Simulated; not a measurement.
# NaI (model cell, started as CsCl type): phonons and vibrational spectra, part 2 of 3

Task: relax NaI (model cell, started as CsCl type), then find its harmonic phonons.

DFT PBEsol, scalar-relativistic, plane waves, PAW; PAW set soft_1.

So far. Step 3 (Relaxation): Little changed from the start: no atom moved by 0.005 Å and no cell edge by 0.1 %.

The structure was built from a prototype and need not be the compound's stable phase.

### Step 4. Relaxing to small forces for the phonons, k-mesh 8×8×8

Phonons need a cell at rest on their own settings, so the relaxation is repeated with tight tolerances on forces and stress on the k mesh and occupations of the first response run.

File input.yaml:

```yaml
crystal:
  lattice:
    - [3.9891501308, 0.0, 0.0]
    - [0.0, 3.9891501308, 0.0]
    - [0.0, 0.0, 3.9891501308]
  atoms:
    - { symbol: Na, position: [0.0, 0.0, 0.0] }
    - { symbol: I, position: [0.5, 0.5, 0.5] }
kpoints:
  mp_grid: { grid: [8, 8, 8] }
hamiltonian:
  xc: pbesol
  pseudopotentials: { kind: paw, paw: { folder: soft_1 }, xc_functional: pbe }
scf:
  occupations: { method: fixed }
output:
  forces: true
  stress: true
  eigenvalues: true
  write_density: true
  write_potential: true
  elf: true
  volumetric_format: npy
relax:
  adjacent_minimum: "off"
  f_tol: 0.001
  max_steps: 60
  cell: { stress_tol: 0.01 }
```

Launch:

```bash
$ dft run input.yaml --threads 4 --pin off --max-ram 10240MiB --backend cpu --events-out ev --progress --plain --runs-dir out
```

Numbers of over 12 decimals in the logs are rounded to 6 here.

Output:

```text
[...]
Crystal: 2 atoms, lattice volume = 63.481 Å³
Basis set: ecut = 420 eV, 1237 PW (Γ), exchange–correlation on 54×54×54 points (8 copies of the dense FFT grid, shifted against one another)
Bands: 17, of which v1, the nominal top of the filled ones, is band 13 counted from 1 (12 counted from 0)
Symmetry: 48 space group operations
[...]
k-points: 35 of 512
[...]
k-point 34: bands = [... 9 lower, -6.4552, 2.3190, 2.3190, 2.3190, 8.6026, 8.6026, 8.6026, 11.2872]
--- Relaxed structure (3 steps of the walk, 3 accepted, 1 SCFs on fresh bases) ---
[...]
cell:  # Å, volume = 63.4047 Å³
    - [3.987560, 0, 0.0]
    - [0, 3.987560, 0]
    - [0.0, 0, 3.987560]
  atoms:
    - { symbol: Na, position: [0, 0, 0] }
    - { symbol: I, position: [0.5, 0.5, 0.5] }
[key lines of the parts left out:]
SCF converged after 9 iterations
Free energy (F): -8910.505987 eV
Fermi energy:    4.584916 eV
P = ⅓ Tr σ = 0.0003 GPa (0.003 kbar)
```

It took 2.5 s on 4 threads of AMD EPYC 7R13 (Zen 3), shared host; peak memory 0.41 GiB.

Little changed from the start: no atom moved by 0.005 Å and no cell edge by 0.1 %.

This step gave:

```
pressure           : 3.38e-4 GPa
gap on the k-mesh  : 2.267 eV
volume per atom    : 31.70 Å³
direct gap on mesh : 2.661 eV
```

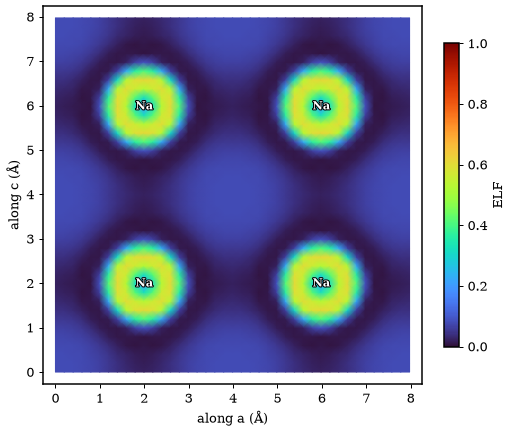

ELF in the ac plane at fractional y = 0.000, with atoms of Na within 0.2 Å of it. It is the smooth field of the valence electrons, not physical close to the nuclei. The map starts off the cell's origin, so that atoms lie inside it.

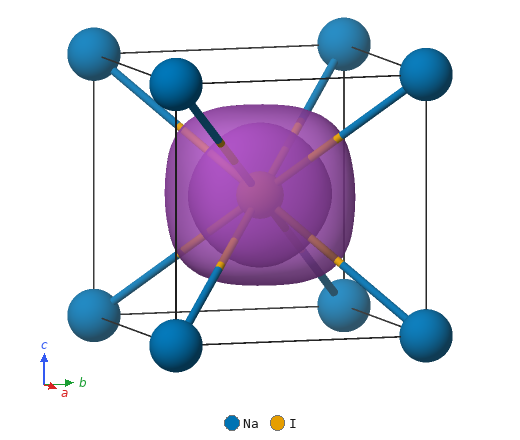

Surface of ELF = 0.71.

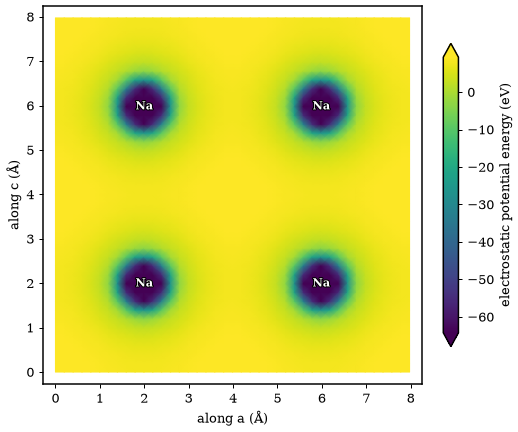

Electrostatic potential energy in the ac plane at fractional y = 0.000, with atoms of Na within 0.2 Å of it. With pseudopotentials it is smooth inside the atoms' cores, unlike the true potential. The map starts off the cell's origin, so that atoms lie inside it.

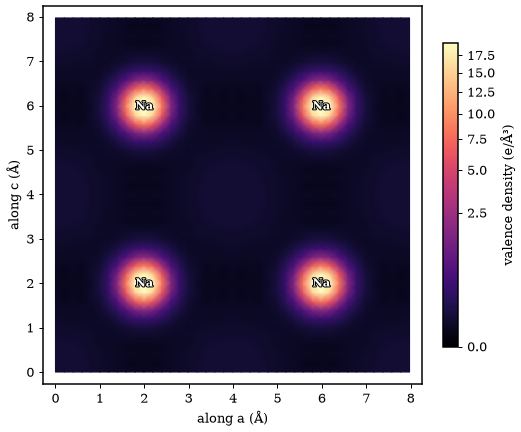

Valence density in the ac plane at fractional y = 0.000, with atoms of Na within 0.2 Å of it. It is the smooth field of the valence electrons, not physical close to the nuclei. The map starts off the cell's origin, so that atoms lie inside it. The colour scale is stretched toward low values.

The forces vanish by symmetry and the pressure is 0.000 GPa, within the tolerances set. The cell now holds 31.70 Å³/atom.

### Step 5. A first phonon run

The phonons are first tried on the mesh that the gap suggested.

input.yaml, the sections that differ from step 4:

```yaml
crystal:
  lattice:
    - [3.987560272, 0.0, 0.0]
    - [0.0, 3.987560272, 0.0]
    - [0.0, 0.0, 3.987560272]
  atoms:
    - { symbol: Na, position: [0.0, 0.0, 0.0] }
    - { symbol: I, position: [0.5, 0.5, 0.5] }
output:
  eigenvalues: true
phonons:
  method: dfpt
  dielectric: true
  rigid_motions: translations
  raman: true
# kpoints, hamiltonian, scf: as in step 4
# relax: removed
```

Output:

```text
[...]
Crystal: 2 atoms, lattice volume = 63.405 Å³
Basis set: ecut = 420 eV, 1237 PW (Γ), exchange–correlation on 54×54×54 points (8 copies of the dense FFT grid, shifted against one another)
Bands: 17, of which v1, the nominal top of the filled ones, is band 13 counted from 1 (12 counted from 0)
Symmetry: 48 space group operations
k-points: 75 of 512 (irreducible under 8 space group operations, time reversal used)
[...]
ω (cm⁻¹)  modes    IR ((D/Å)²/amu)  static Raman (Å⁴/amu)  depolarisation
         53.15      2             4.1606                 0.0000               —
        145.04      1             2.0803                 0.0000               —
  optical modes at Γ + LO–TO along q̂ = [0.0000, 0.0000, 1.0000]:
      ω (cm⁻¹)  modes    IR ((D/Å)²/amu)  static Raman (Å⁴/amu)  depolarisation
         53.15      2             4.1606                 0.0000               —
        145.04      1             2.0803                 0.0000               —
[key lines of the parts left out:]
SCF converged after 10 iterations
Free energy (F): -8910.505987 eV
Fermi energy:    4.584916 eV
```

Wall time 47 s (4 threads); peak memory 0.9 GiB; 2.8 min of CPU time.

Numbers from this step:

| Quantity | Value |
| --- | --- |
| sum-rule residual before enforcement | 8.83e-5 eV/Å² |
| miss of the charge sum rule | 0.003292 e |
| estimated error of the dielectric tensor | 0.01216 |
| estimated error of the Born charges | 0.01999 e |
| point group | m-3m |
| highest optical mode at the zone centre (no LO-TO term) | 53.15 cm⁻¹ |
| lowest optical zone-centre mode | 53.15 cm⁻¹ |
| mean high-frequency dielectric constant | 3.842 |
| largest Born charge (third of the trace) | 1.325 e |
| mean static dielectric constant | 28.61 |
| top of the zone-centre spectrum with the field | 145.0 cm⁻¹ |

The highest optical mode at Γ without the field comes at 53.1 cm⁻¹, but the log warns of the mesh: “the force constants stand on the 8×8×8 k-mesh, whose period is 13.85 times the interband length at k = (0.0000, 0.0000, 0.0000), direct gap 2.974 eV, under 14: take them and everything formed from them as unconverged”.

### Step 6. Relaxing to small forces for the phonons, k-mesh 12×12×12

The k mesh is raised to 12×12×12 since a zone-centre run on the first mesh warned that it was too coarse for the force constants, and the cell is relaxed again on it.

input.yaml, the sections that differ from step 5:

```yaml
kpoints:
  mp_grid: { grid: [12, 12, 12] }
output:
  forces: true
  stress: true
  eigenvalues: true
relax:
  adjacent_minimum: "off"
  f_tol: 0.001
  max_steps: 60
  cell: { stress_tol: 0.01 }
# crystal, hamiltonian, scf: as in step 5
# phonons: removed
```

Output:

```text
[...]
Crystal: 2 atoms, lattice volume = 63.405 Å³
Basis set: ecut = 420 eV, 1237 PW (Γ), exchange–correlation on 54×54×54 points (8 copies of the dense FFT grid, shifted against one another)
Bands: 17, of which v1, the nominal top of the filled ones, is band 13 counted from 1 (12 counted from 0)
Symmetry: 48 space group operations
[...]
k-points: 84 of 1728
[...]
k-point 83: bands = [... 9 lower, -6.4556, 2.3188, 2.3188, 2.3188, 8.6025, 8.6025, 8.6025, 11.2872]
--- Relaxed structure (1 steps of the walk, 1 accepted, 1 SCFs on fresh bases) ---
[...]
cell:  # Å, volume = 63.4047 Å³
    - [3.987560272, 0.0, 0.0]
    - [0.0, 3.987560272, 0.0]
    - [0.0, 0.0, 3.987560272]
  atoms:
    - { symbol: Na, position: [0.0, 0.0, 0.0] }
    - { symbol: I, position: [0.5, 0.5, 0.5] }
[key lines of the parts left out:]
SCF converged after 7 iterations
Free energy (F): -8910.506175 eV
Fermi energy:    4.584637 eV
P = ⅓ Tr σ = -0.0021 GPa (-0.021 kbar)
```

Elapsed: 2.6 s, on 4 threads; peak memory 0.46 GiB.

Little changed from the start: no atom moved by 0.005 Å and no cell edge by 0.1 %.

This step gave:

```
pressure : -0.002140 GPa
```

The forces vanish by symmetry and the pressure is -0.002 GPa, within the tolerances set. The cell now holds 31.70 Å³/atom.

### Step 7. Linear response at the zone centre

The zone centre comes first: it holds the modes that light can see, as far as symmetry allows. The response to a homogeneous field gives the Born charges and the dielectric tensor, and its change with displacement the Raman tensors.

input.yaml, the sections that differ from step 6:

```yaml
output:
  eigenvalues: true
phonons:
  method: dfpt
  dielectric: true
  rigid_motions: translations
  raman: true
# crystal, kpoints, hamiltonian, scf: as in step 6
# relax: removed
```

Output:

```text
[...]
Crystal: 2 atoms, lattice volume = 63.405 Å³
Basis set: ecut = 420 eV, 1237 PW (Γ), exchange–correlation on 54×54×54 points (8 copies of the dense FFT grid, shifted against one another)
Bands: 17, of which v1, the nominal top of the filled ones, is band 13 counted from 1 (12 counted from 0)
Symmetry: 48 space group operations
k-points: 196 of 1728 (irreducible under 8 space group operations, time reversal used)
[...]
SCF iter   1: F=—  HF=-8911.645208 eV  |F-HF|=—  |Δ(HF+E_count)|=         —  Δρ=6.16e-2  dr2=2.36e0  ethr=3.10e-3  ⟨swp⟩=5.0  Hψ=15597  notcnv=0  defer=335
[...]
SCF iter   9: F=-8910.506175 eV  HF=-8910.506175 eV  |F-HF|=1.31e-10  |Δ(HF+E_count)|=   3.33e-9  Δρ=4.05e-7  dr2=9.83e-11  ethr=1.00e-12  ⟨swp⟩=11.5  Hψ=25640  notcnv=0
SCF 1 converged in 9 iterations: F = -8910.506175 eV  dr2 = 9.83e-11
[...]
Bands: 14, of which v1, the nominal top of the filled ones, is band 13 counted from 1 (12 counted from 0)
k-points: 56 of 1728
[...]
Eigensolver: Dense (56 Hₖ)
SCF iter   1: F=—  HF=-8910.499903 eV  |F-HF|=—  |Δ(HF+E_count)|=         —  Δρ=8.52e-5  dr2=9.38e-7  ethr=1.00e-1
[...]
SCF iter   5: F=-8910.499906 eV  HF=-8910.499906 eV  |F-HF|=7.28e-12  |Δ(HF+E_count)|=  2.47e-10  Δρ=2.03e-7  dr2=2.41e-11  ethr=3.63e-12
SCF 1 converged in 5 iterations: F = -8910.499906 eV  dr2 = 2.41e-11
[...]
SCF converged after 9 iterations
Free energy (F): -8910.506175 eV
[...]
Internal energy: -8910.506175 eV  (E = F + TS)
E sigma→0 (E₀):  -8910.506175 eV
Fermi energy:    4.584633 eV
[...]
--- Band table (eV; the first three rows and the last of 196) ---
  k-point 0: bands = [... 9 lower, -7.4416, 3.8779, 3.8779, 3.8779, 6.8517, 9.9997, 9.9997, 15.9532]
  k-point 1: bands = [... 9 lower, -7.4192, 3.5597, 3.8995, 3.8995, 7.0924, 10.0584, 10.2430, 15.3618]
  k-point 2: bands = [... 9 lower, -7.3567, 2.8826, 3.9599, 3.9599, 7.5657, 10.2334, 10.8848, 14.4774]
  k-point 195: bands = [... 9 lower, -6.4556, 2.3188, 2.3188, 2.3188, 8.6025, 8.6025, 8.6025, 11.2872]
[...]
ASR residual: 5.169e-4 → 0.000e0 eV/Å²; symmetrization residual: 7.150e-7 eV/Å²
  ASR residual per site (eV/Å²): 5.17e-4 1.02e-4
  Γ frequencies (cm⁻¹): 0.00 0.00 0.00 53.18 53.18 53.18
  ε∞ (high-frequency dielectric tensor):
        3.837052    -0.000000     0.000000
       -0.000000     3.837052     0.000000
        0.000000     0.000000     3.837052
  ε⁰ (static dielectric tensor: ions relaxed, cell fixed):
       28.491862     0.000000     0.000000
        0.000000    28.491862     0.000000
        0.000000     0.000000    28.491862
  ε⁰ − ε∞ (ionic part):
       24.654810     0.000000     0.000000
        0.000000    24.654810     0.000000
        0.000000     0.000000    24.654810
[...]
Born effective charges Z* (e; rows j = field, columns β = displacement):
    site 0:
         1.32229   -0.00000    0.00000
         0.00000    1.32229    0.00000
         0.00000    0.00000    1.32229
    site 1:
        -1.32229    0.00000    0.00000
        -0.00000   -1.32229    0.00000
         0.00000    0.00000   -1.32229
  Z* charge neutrality: 1.398e-3 e pre-enforcement
  solved inside a basis spanned on kpoints, on 12×12×12 k-points: ε∞ is read to err by 1.1e-2, Z* by 1.9e-2 e (field_mesh: kpoints solves on kpoints); Z* is corrected for what the basis lacks
[...]
optical modes at Γ without the LO–TO term, one row a degenerate level:
      ω (cm⁻¹)  modes    IR ((D/Å)²/amu)  static Raman (Å⁴/amu)  depolarisation
         53.18      3             6.2174                 0.0000               —
  optical modes at Γ + LO–TO along q̂ = [1.0000, 0.0000, 0.0000]:
      ω (cm⁻¹)  modes    IR ((D/Å)²/amu)  static Raman (Å⁴/amu)  depolarisation
         53.18      2             4.1450                 0.0000               —
        144.90      1             2.0725                 0.0000               —
  optical modes at Γ + LO–TO along q̂ = [0.0000, 1.0000, 0.0000]:
      ω (cm⁻¹)  modes    IR ((D/Å)²/amu)  static Raman (Å⁴/amu)  depolarisation
         53.18      2             4.1450                 0.0000               —
        144.90      1             2.0725                 0.0000               —
  optical modes at Γ + LO–TO along q̂ = [0.0000, 0.0000, 1.0000]:
      ω (cm⁻¹)  modes    IR ((D/Å)²/amu)  static Raman (Å⁴/amu)  depolarisation
         53.18      2             4.1450                 0.0000               —
        144.90      1             2.0725                 0.0000               —
```

It took 74 s on 4 threads; peak memory 1.2 GiB; 4.5 min of CPU time.

Reading the cycles: dr2 is the Hartree energy of the density residual (eV), the measure of convergence; HF is the Harris–Foulkes estimate of the energy, which meets the free energy F at convergence.

Numbers from this step:

```
sum-rule residual before enforcement                    : 5.17e-4 eV/Å²
miss of the charge sum rule                             : 0.001398 e
estimated error of the dielectric tensor                : 0.01071
estimated error of the Born charges                     : 0.01854 e
highest optical mode at the zone centre (no LO-TO term) : 53.18 cm⁻¹
lowest optical zone-centre mode                         : 53.18 cm⁻¹
mean high-frequency dielectric constant                 : 3.837
largest Born charge (third of the trace)                : 1.322 e
mean static dielectric constant                         : 28.49
top of the zone-centre spectrum with the field          : 144.9 cm⁻¹
```

Without the LO-TO term. Patterns of degenerate modes are one choice out of their space. The modes at Γ (shares of kinetic energy by element, %):

```csv
mode,frequency (cm⁻¹),symmetry,Na %,I %
1,0.0,acoustic,15,85
2,0.0,acoustic,15,85
3,0.0,acoustic,15,85
4,53.2,T1u,85,15
5,53.2,T1u,85,15
6,53.2,T1u,85,15
```

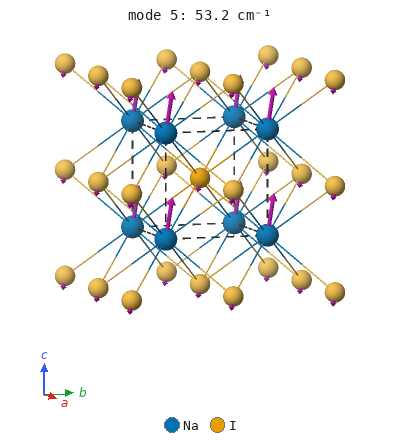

Displacement patterns of mode 5 at Γ; arrows are exaggerated. Some periodic images of atoms are drawn too.

Optical modes at the zone centre, without and with the macroscopic field of the longitudinal modes; each column is sorted by frequency, so a row need not hold one and the same mode. Modes with and without the field, by row:

```csv
rank among optical modes,no field (cm⁻¹),"q along (1, 0, 0) (cm⁻¹)"
1,53.2,53.2
2,53.2,53.2
3,53.2,144.9
```

Born charge (rows field, columns displacement) (e), principal values of the symmetric part by kind of site:

```csv
atom,atoms with these values,low,middle,high,mean
Na1,1,1.32,1.32,1.32,1.32
I2,1,-1.32,-1.32,-1.32,-1.32
```

In full for Na1:

```
1.32 0.00 0.00
0.00 1.32 0.00
0.00 0.00 1.32
```

High-frequency dielectric tensor:

```
3.84 0.00 0.00
0.00 3.84 0.00
0.00 0.00 3.84
```

Static dielectric tensor (ions relaxed, fixed cell):

```
28.49  0.00  0.00
 0.00 28.49  0.00
 0.00  0.00 28.49
```

Transverse modes. Infrared lines, with heights relative to the strongest:

```csv
position (cm⁻¹),label,relative intensity
53,T1u,100
```

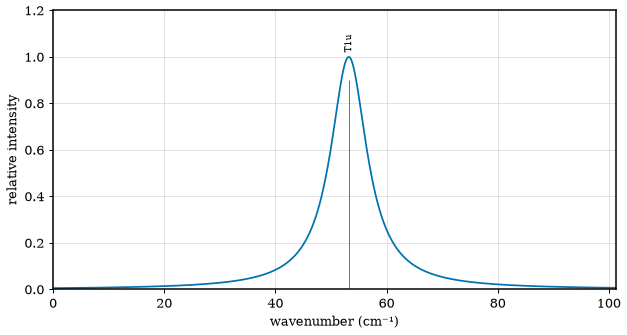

The infrared spectrum, broadened with Lorentzians of width 8 cm⁻¹; bars mark the lines.

Before it was imposed, the acoustic sum rule was missed by 5.2e-4 eV/Å² and the charge sum rule by 0.0014 e. Small misses are needed for a sound result but don't prove that mesh and cutoff are converged. Against the first mesh the highest mode moved by +0.0 cm⁻¹. The lowest optical mode is real, 53.2 cm⁻¹.

(Continued in part 3 of 3.)

[Logs are printed without paths, hosts, clocks, repeated set-up lines and the standing remarks that a program may print on its own settings, such as how far it seeks lower states.]

[Hosts, paths, dates, database ids (printed as entryN), source tags and the programs' standing remarks are cut or masked in the printed files.]
